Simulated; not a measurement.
# The band structure of ReSe₂

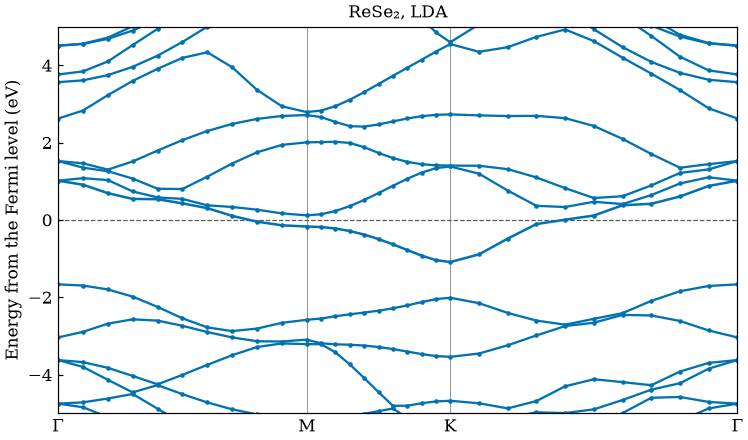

A single layer of ReSe₂ with a hexagonal cell, 3.0 Å from its lowest to its highest nuclei, with a = 3.391 Å in the plane. The bands below were calculated with the LDA functional (a plane-wave cutoff of 420 eV and 12 × 12 × 1 k-points). Dots are the computed points. Zero is the Fermi level.

One band crosses the Fermi level on these lines, so there is no gap. It runs from −1.09 eV at K to 1.01 eV at Γ. Spin–orbit coupling is left out.

Measured cost: 21 s on 4 threads of Arm Neoverse V1, shared host (SCF and bands, LDA, ReSe2, 3 atoms, k-mesh 12×12×1, cutoff 420 eV).
